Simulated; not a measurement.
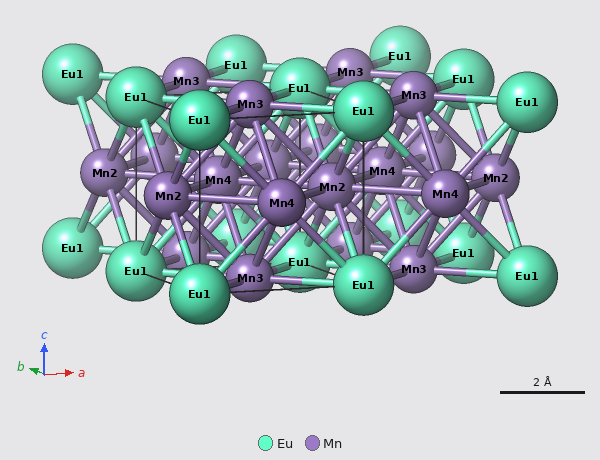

Fig. 1: The structure (ball-and-stick view of the cell of the calculation, repeated 2 × 2 × 1, seen slightly off an axis; atoms are numbered from 1 in the order of the input). An atom can appear more than once, as a periodic image.

## Single-point calculation, with input and output: EuMn$_{3}$

System: EuMn$_{3}$ (4 atoms in the cell).
Method: DFT PBE+U, scalar-relativistic, plane waves, PAW, Ueff = 6 eV on Eu f, spin-polarised.

The structure was built on a prototype by a generator; it need not be a known phase. It belongs to a series of runs on one base structure; here: ferrimagnetic in the cell, signs +---. Figures and captions count atoms from 1; the log counts them from 0 in places.

The input
```yaml
crystal:
  lattice:
    - [4.1992630763, 0.0, 0.0]
    - [0.0, 4.1992630763, 0.0]
    - [0.0, 0.0, 4.1992630763]
  atoms:
    - { symbol: Eu, position: [0.0, 0.0, 0.0], spin: 7.0 }
    - { symbol: Mn, position: [0.0, 0.5, 0.5], spin: -3.5 }
    - { symbol: Mn, position: [0.5, 0.5, 0.0], spin: -3.5 }
    - { symbol: Mn, position: [0.5, 0.0, 0.5], spin: -3.5 }
basis:
  ecutwfc: 420
  ecutrho_ratio: 4
kpoints:
  mp_grid: { grid: [8, 8, 8] }
hamiltonian:
  xc: pbe
  hubbard: { sites: [{ species: Eu, l: f, u_eff: 6.0 }] }
scf:
  occupations: { method: gaussian, width: 0.05 }
  lower_state_search: "off"
output:
  forces: true
  stress: true
  eigenvalues: true
  populations: true
  hubbard: { sites: [{ species: Eu, l: f }] }
  write_density: true
  write_potential: true
  elf: true
  volumetric_format: npy
magnetization:
  spin_polarized: true
checkpoint:
  read: start.run
  write: ck
  compress: false
  write_wavefunctions: false
  write_every: 100000
```

Launch command:
```bash
dft run input.yaml --threads 2 --pin off --max-ram 2662MiB --backend cpu --events-out ev --progress --plain --runs-dir out
```

What the program printed
```
Eu: projections on atomic orbitals take those of the free atom [Kr 4d10] 4f7 5s2 5p6 5d0 6s2, of charge +0.00 (hamiltonian.pseudopotentials.projection_atoms); the dataset's partial waves leave at most 1.0e-3 of an orbital's norm unspanned inside its sphere
Mn: projections on atomic orbitals take those of the free atom [Ne] 3s2 3p6 3d5 4s2, of charge +0.00 (hamiltonian.pseudopotentials.projection_atoms); the dataset's partial waves leave at most 9.0e-7 of an orbital's norm unspanned inside its sphere
Engine: dft, aarch64-unknown-linux-gnu
Pseudopotentials: kind: paw
Pseudopotential: Eu, paw, valence charge 17, recommended cutoff 420 eV (normal), Eu.paw
Pseudopotential: Mn, paw, valence charge 15, recommended cutoff 420 eV (normal), Mn.paw
Functional definition: PBE
  parameter kappa = 0.804
  parameter beta = 0.06672455060314922
  exchange = pbe_x(kappa = kappa, mu = beta*pi^2/3)
  correlation = pbe_c(beta = beta)
Crystal: 4 atoms, lattice volume = 74.049 Å³
Basis set: ecut = 420 eV, 1419 PW (Γ), exchange–correlation on 60×60×60 points (8 copies of the dense FFT grid, shifted against one another)
Bands: 48, of which v1, the nominal top of the filled ones, is band 31 counted from 1 (30 counted from 0)
Symmetry: 48 space group operations
Space group: Pm-3m (ITA 221), of the structure as read, at distance tolerance 4.2e-5 Å
Magnetic group: BNS 221.92 (UNI 1594), of the structure as read, at distance tolerance 4.2e-5 Å
k-points: 35 of 512
Non-local potential: Eu, projectors of the file, l = 0: 3, l = 1: 2, l = 2: 2, l = 3: 3
Non-local potential: Mn, projectors of the file, l = 0: 3, l = 1: 2, l = 2: 3, l = 3: 1
PAW form: soft (Blöchl's): semilocal exchange-correlation on the pseudo side does not see the compensation charge
PAW one-centre angular grid: Eu, 590 points (default); XC on 64 Gauss nodes
PAW one-centre angular grid: Mn, 590 points (default); XC on 64 Gauss nodes
Initial density: read from a saved state, or passed on in memory by an earlier SCF of this step, an earlier step, the calling program or the single point that the run made first
Stability of the state it starts from, as read at its close in the collinear treatment: not read negative (Ritz values of 1 − χ₀K, real part plus size of imaginary part, from 0.57 to 0.72, by its mixing steps under the symmetry group of the SCF that read it); its run was given moments
Starting moments: Σ|m| = 17.5 μB on 4 of 4 sites; this step starts from the density that it was given
Initial wavefunctions: pseudopotential atomic-orbital guess
Functional: x = pbe(κ = 0.804, μ = 0.2195149727645171), c = pbe(β = 0.06672455060314922)
iter 1 solved again at ethr=4.85e-5 eV; its pass at ethr=3.10e-3 eV (dr2=3.01e-2 eV) is discarded
SCF iter   1: F=—  HF=-20460.092707 eV  |F-HF|=—  |Δ(HF+E_count)|=         —  Δρ=6.11e-3 (↑6.11e-3 ↓1.93e-3)  dr2=3.01e-2  dr2_m=9.16e-3  M=-3.545 μB ∫|m|=17.893 μB  β_m=0.30  ethr=4.85e-5  ⟨swp⟩=2.5  Hψ=19321  notcnv=0
preconditioner: auto → Kerker (q_TF=auto, 2.649 Å⁻¹)  [metal: Δε(μ)=0.013 eV  Ē_g=9.132 eV  σ=0.050 eV  W_gap=0.14  n_scr=26 (ndim 8)  ℏωp=25.9 eV  f_vac=0.000  D(μ)=5.73/eV (n_scr^D=80)]
spin=Collinear: Kerker preconditioning applied to the charge; magnetization (m = ρ↑ − ρ↓) channel mixes plain (no charge-response kernel on spin).
SCF iter   2: F=—  HF=-20460.093617 eV  |F-HF|=—  |Δ(HF+E_count)|=   9.10e-4  Δρ=4.13e-3 (↑4.13e-3 ↓2.41e-3)  dr2=1.35e-2  dr2_m=5.84e-3  M=-3.557 μB ∫|m|=17.900 μB  β_m=0.62  ethr=4.85e-5  ⟨swp⟩=2.0  Hψ=4562  notcnv=0
SCF iter   3: F=—  HF=-20460.097265 eV  |F-HF|=—  |Δ(HF+E_count)|=   3.65e-3  Δρ=2.22e-3 (↑2.22e-3 ↓1.26e-3)  dr2=1.04e-2  dr2_m=3.32e-4  M=-3.602 μB ∫|m|=17.937 μB  β_m=0.56  ethr=2.18e-5  ⟨swp⟩=2.5  Hψ=6287  notcnv=0
SCF iter   4: F=—  HF=-20460.096260 eV  |F-HF|=—  |Δ(HF+E_count)|=   1.01e-3  Δρ=1.01e-3 (↑1.01e-3 ↓3.66e-4)  dr2=1.19e-3  dr2_m=1.35e-4  M=-3.616 μB ∫|m|=17.930 μB  β_m=0.49  ethr=1.68e-5  ⟨swp⟩=2.0  Hψ=5282  notcnv=0
SCF iter   5: F=—  HF=-20460.096082 eV  |F-HF|=—  |Δ(HF+E_count)|=   1.78e-4  Δρ=4.54e-4 (↑4.54e-4 ↓2.67e-4)  dr2=2.90e-4  dr2_m=3.99e-5  M=-3.616 μB ∫|m|=17.937 μB  β_m=0.68  ethr=1.92e-6  ⟨swp⟩=2.0  Hψ=4561  notcnv=0
SCF iter   6: F=—  HF=-20460.096062 eV  |F-HF|=—  |Δ(HF+E_count)|=   2.02e-5  Δρ=1.97e-4 (↑1.10e-4 ↓1.97e-4)  dr2=5.80e-5  dr2_m=3.10e-6  M=-3.615 μB ∫|m|=17.931 μB  β_m=0.72  ethr=4.67e-7  ⟨swp⟩=2.0  Hψ=4552  notcnv=0
SCF iter   7: F=—  HF=-20460.096059 eV  |F-HF|=—  |Δ(HF+E_count)|=   2.69e-6  Δρ=7.16e-5 (↑7.16e-5 ↓4.27e-5)  dr2=4.92e-6  dr2_m=8.52e-7  M=-3.615 μB ∫|m|=17.929 μB  β_m=0.86  ethr=9.36e-8  ⟨swp⟩=2.2  Hψ=4678  notcnv=0
SCF iter   8: F=—  HF=-20460.096060 eV  |F-HF|=—  |Δ(HF+E_count)|=   1.18e-6  Δρ=1.19e-5 (↑1.19e-5 ↓7.26e-6)  dr2=2.64e-7  dr2_m=8.55e-9  M=-3.614 μB ∫|m|=17.928 μB  β_m=0.93  ethr=7.93e-9  ⟨swp⟩=2.0  Hψ=5132  notcnv=0
iter 9 met the thresholds in force, and the SCF goes on: an eigenvalue changes by 1.20 meV, over its tolerance of 0.50 meV (output.eigenvalues, Limitations)
SCF iter   9: F=-20460.096060 eV  HF=-20460.096060 eV  |F-HF|=5.23e-8  |Δ(HF+E_count)|=   3.70e-9  Δρ=6.18e-6 (↑6.18e-6 ↓2.62e-6)  dr2=5.75e-8  dr2_m=4.93e-9  M=-3.614 μB ∫|m|=17.927 μB  β_m=0.97  ethr=1.61e-10  ⟨swp⟩=10.4  Hψ=20850  notcnv=0
SCF iter  10: F=-20460.096060 eV  HF=-20460.096060 eV  |F-HF|=5.24e-10  |Δ(HF+E_count)|=   5.26e-9  Δρ=6.62e-7 (↑6.62e-7 ↓5.75e-7)  dr2=7.59e-10  dr2_m=6.94e-11  M=-3.614 μB ∫|m|=17.928 μB  ethr=9.28e-11  ⟨swp⟩=6.2  Hψ=17860  notcnv=0
SCF 1 converged in 10 iterations: F = -20460.096060 eV  dr2 = 7.59e-10
  greatest PAW one-centre occupation: 1.002 electrons in one spin orbital (limit 2), on the Mn atom at site 2 (counted from 0), in its partial waves of l = 1
```

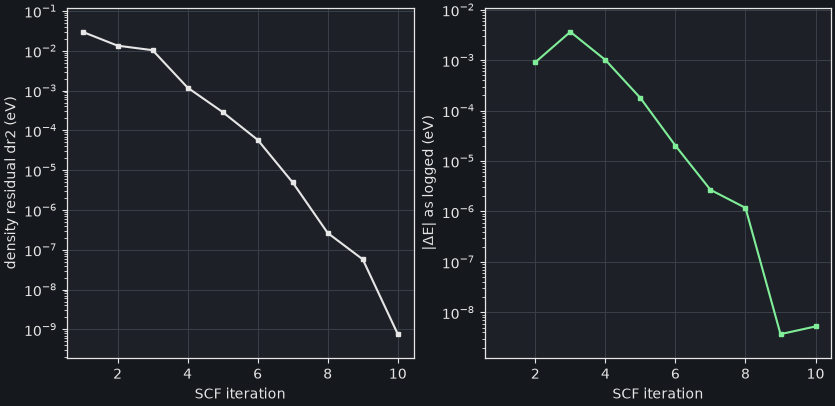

Fig. 2: Convergence of the self-consistent field: density residual dr2 and size of the energy change against the SCF iteration. The residual falls at every step.

```
SCF converged after 10 iterations
an eigenvalue changed by more than its tolerance at an iteration that met the thresholds in force, so the SCF went on 1 time: the last check found none over its tolerance
Magnetization: -3.6144 μB (29.1928 up, 32.8072 down)
Absolute magnetization: 17.9275 μB (∫|ρ↑−ρ↓|, with the PAW one-centre terms)
Spin contamination: 7.1992 ħ² per cell (⟨S²⟩ above its minimum at these occupations)
Per-site moments (μB) at R_I (Å): [(6.838712253645544, 1.2248475513606802), (-3.5447536394157484, 1.2248475513606802), (-3.544753639415751, 1.2248475513606802), (-3.544753639415749, 1.2248475513606802)]
Free energy (F): -20460.096060 eV
Harris-Foulkes:  -20460.096060 eV  (|F-HF|=5.24e-10)
Internal energy: -20460.089042 eV  (E = F + TS)
E sigma→0 (E₀):  -20460.092551 eV
Entropy (-TS):   -0.007018 eV (-1.755 meV/atom)
Fermi energy:    13.759587 eV
--- Per-component energies (eV) ---
  E_band       = -720.511714
  E_kinetic    = 1265.549387
  E_local      = -7707.744671  (includes V_loc(G=0)·N_el)
  E_nonlocal   = 1210.633055
  E_hartree    = 3150.361815
  E_xc         = -516.116532
  E_vxc        = -636.336219  (∫ρ·V_xc dr)
  E_hubbard    = 0.553166  (on-site DFT+U / exact-exchange correction)
  E_vhub       = -19.465868  (the Hubbard potential's part of the band-sum identity)
  E_paw        = -10297.355197  (= ΣΔE_a)
  E_vpaw       = -1133.872994  (= ΣTr[D̂ρ^β])
  E_aug_tail   = -0.000029  (compensation charges beyond the density's cutoff)
  E_ewald      = -7565.970035
  E_smearing   = -0.007018  (= −TS)
  E_closure    = -0.000000  (closes the sum)
  Σ components = -20460.096060   (vs F -20460.096060, Δ=0.00e0)
--- Forces (eV/Å), atoms counted from 1 ---
  atom   1  Eu    -0.00000000     0.00000000     0.00000000
  atom   2  Mn     0.00000000     0.00000000     0.00000000
  atom   3  Mn    -0.00000000    -0.00000000    -0.00000000
  atom   4  Mn    -0.00000000    -0.00000000     0.00000000
  max |Σ_I F_I| component: 6.26e-29 eV/Å
--- Stress (GPa, compression-positive) ---
       -0.032275      -0.000000       0.000000
       -0.000000      -0.032275       0.000000
        0.000000       0.000000      -0.032275
  P = ⅓ Tr σ = -0.0323 GPa (-0.323 kbar)
--- Band table (eV; the first three rows and the last of 70) ---
  k-point 0 ↑: bands = ["-63.1594", "-63.1431", "-63.1431", "-32.0280", "-32.0280", "-32.0280", "-31.9984", "-31.9984", "-31.9984", "-31.8907", "-31.8907", "-31.8907", "-26.1857", "-5.0902", "-5.0902", "-5.0902", "7.7726", "11.3651", "11.3651", "11.7270", "11.7270", "11.7270", "11.8117", "11.8117", "11.8117", "12.0268", "12.6223", "12.7590", "12.7590", "12.7590", "14.8291", "14.8291", "14.8291", "15.9592", "15.9592", "16.1910", "16.4002", "16.4002", "16.4002", "16.7998", "16.7998", "16.7998", "18.1992", "18.1992", "20.2988", "20.2988", "20.2988", "23.4800"]
  k-point 1 ↑: bands = ["-63.1588", "-63.1437", "-63.1435", "-32.0264", "-32.0264", "-32.0262", "-31.9989", "-31.9989", "-31.9984", "-31.8931", "-31.8917", "-31.8917", "-26.1843", "-5.1196", "-5.0904", "-5.0904", "7.9539", "11.4282", "11.4419", "11.7266", "11.7266", "11.7480", "11.8019", "11.8179", "11.8179", "11.9952", "12.6848", "12.8201", "12.8201", "12.8557", "14.7526", "14.8913", "14.8913", "15.8490", "15.8490", "15.8818", "15.9784", "16.1160", "16.2145", "16.4005", "17.1555", "17.1555", "18.1063", "18.5154", "20.2314", "20.2314", "20.2611", "22.8790"]
  k-point 2 ↑: bands = ["-63.1574", "-63.1453", "-63.1445", "-32.0220", "-32.0220", "-32.0214", "-32.0003", "-32.0003", "-31.9983", "-31.8990", "-31.8942", "-31.8942", "-26.1811", "-5.1895", "-5.0911", "-5.0911", "8.4695", "11.5076", "11.5707", "11.6724", "11.7225", "11.7225", "11.8339", "11.8339", "11.8837", "11.9364", "12.9165", "13.0006", "13.0006", "13.1038", "14.5351", "15.0573", "15.0573", "15.1557", "15.1557", "15.3684", "15.7074", "15.8811", "16.0363", "16.4010", "17.1701", "17.1701", "17.8702", "18.7821", "20.1738", "20.4849", "20.4849", "22.0111"]
  k-point 34 ↓: bands = ["-66.9290", "-66.9290", "-66.9290", "-35.7474", "-35.7474", "-35.7474", "-35.6824", "-35.6824", "-35.6824", "-35.6715", "-35.5782", "-35.5782", "-23.0750", "-2.9078", "-2.9078", "-2.9078", "9.8570", "9.8570", "9.8570", "10.5499", "11.4621", "11.4621", "11.4621", "11.7885", "11.7885", "11.7885", "11.9264", "11.9264", "12.8477", "12.8477", "12.8477", "13.0342", "15.1621", "15.1621", "15.1621", "15.4923", "15.4923", "15.4923", "21.0861", "21.0861", "22.1022", "22.2493", "22.2493", "22.2493", "22.2799", "22.2799", "22.2799", "22.2924"]
Occupation matrices written to [file]
--- Löwdin populations: 4 sites ---
  site symbol       q [e]    m [muB]
     0     Eu     18.3396     7.5127
     1     Mn     14.4244    -3.7182
     2     Mn     14.4244    -3.7182
     3     Mn     14.4244    -3.7182
  spilling = 0.006247 (of n_electrons = 62.000000)
--- Occupation matrices: 1 shell (run DFT+U table (all-electron-ortho-atomic); ε = 4.27e-4) ---
  Eu0 f_4F: site group Oh (m-3m)
  Eu0 f_4F up     Tr n = 6.8341  λ = 0.953 0.974 0.974 0.974 0.986 0.986 0.986  [xyz 1.00 (A2u 1.00) A2u(1.00) | 3× z3 0.33 (T1u 1.00) T1u(1.00) | 3× z(x2-y2) 0.33 (T2u 1.00) T2u(1.00)]
  Eu0 f_4F dn     Tr n = 0.0233  λ = 0.003 0.003 0.003 0.003 0.003 0.003 0.005  [6× z3 0.17 (T1u 0.50) T1u(0.50) | xyz 1.00 (A2u 1.00) A2u(1.00)]
  Tr n, λ and their labels are of the run-group-symmetrised matrices; stabiliser: 48 of 96 elements of G0×{1,Θ} (closed), max defect 4.0e-15 at τ = 9.1e-5
```

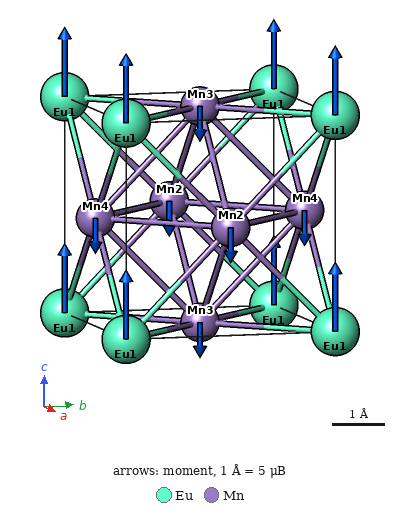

Fig. 3: Magnetic moments of the sites as blue arrows (ball-and-stick view of the cell of the calculation, seen slightly off an axis; atoms are numbered from 1 in the order of the input); small moments hardly show. The run is collinear, so the axis drawn is arbitrary. Site moments: Eu1 (6.84 μB); all 3 Mn atoms (−3.54 μB). They are counted near the atoms and needn't add up to the moment of the cell.

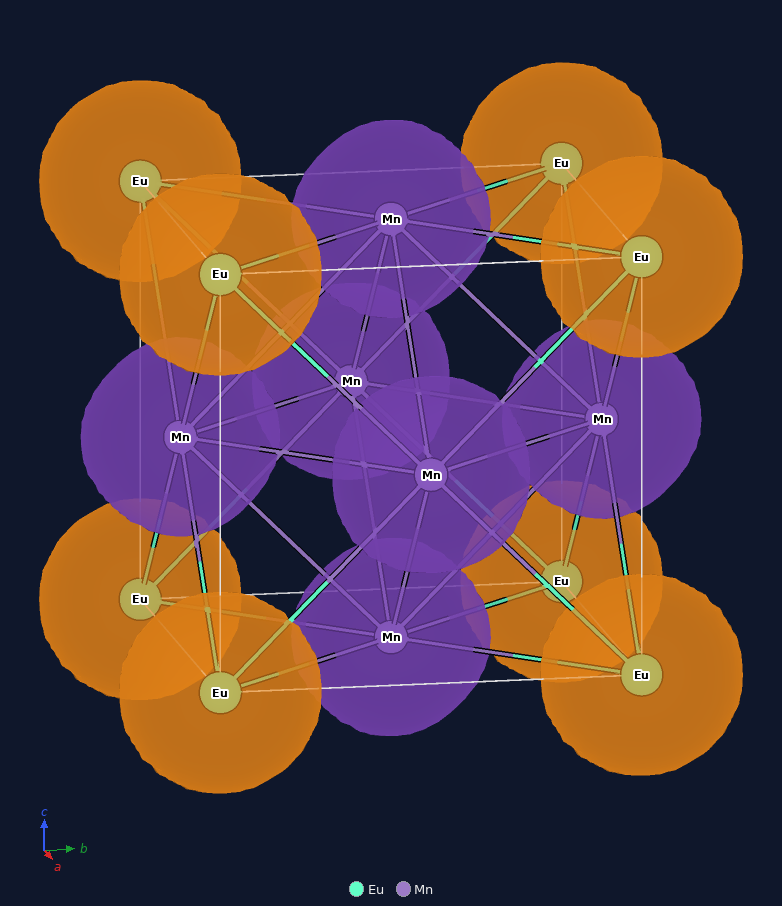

Fig. 4: Isosurfaces of the spin density at +0.15 (orange) and −0.15 e/Å³ (purple), seen slightly off an axis. Sticks mark near contacts. The outline is the cell set on symmetry axes of the magnetic structure. The spin density sits on Eu: +6.8 μB; Mn: −3.5 μB (×3) in one cell of 4 atoms: ferrimagnetic. The cell of the calculation (4 atoms) carries 3.6 μB net. The fields are those of the smooth PAW valence density.

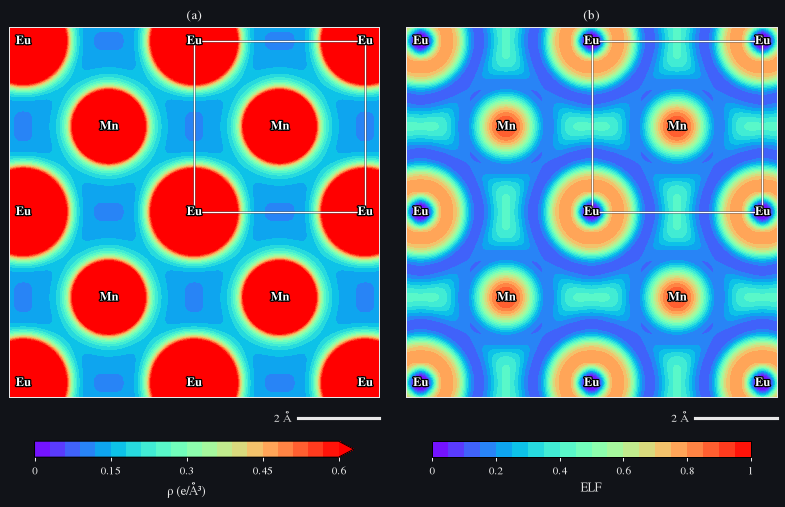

Fig. 5: (a) valence electron density; (b) electron localisation function on the (001) plane of the conventional cell of the magnetic structure. Atoms in the plane: Eu and Mn. Eu–Mn (2.97 Å): ρ is about 0.18 e/Å³ halfway; the ELF is about 0.10 at the midpoint (no shared electron pair). Away from the nuclei the density in this plane falls to 0.12 e/Å³ at its lowest. The strong features right at Eu and Mn lie inside the PAW spheres (semicore, d or f shells) and say nothing about bonding.

Summary

```json
{"quantity": "outcome", "value": "converged"}
{"quantity": "space group (tolerance 0.01 Å)", "value": "Pm-3m (221)"}
{"quantity": "electrons treated", "value": "62"}
{"quantity": "free energy", "value": "−20460.0961 eV"}
{"quantity": "Fermi energy", "value": "13.760 eV"}
{"quantity": "gap on the k-point mesh", "value": "none (metallic)"}
{"quantity": "net moment of the cell", "value": "−3.61 μB"}
{"quantity": "integrated absolute moment", "value": "17.93 μB"}
{"quantity": "pressure", "value": "−0.03 GPa"}
{"quantity": "largest force (length of the vector)", "value": "under 0.001 eV/Å"}
{"quantity": "hardware", "value": "2 threads of Arm Neoverse V2, 24 GiB of memory available, shared host"}
{"quantity": "wall time", "value": "16 s (CPU time 30 s)"}
{"quantity": "peak memory", "value": "0.55 GiB"}
```

Notes

DFT+U on an f shell has many self-consistent states, and spin–orbit coupling is left out here.
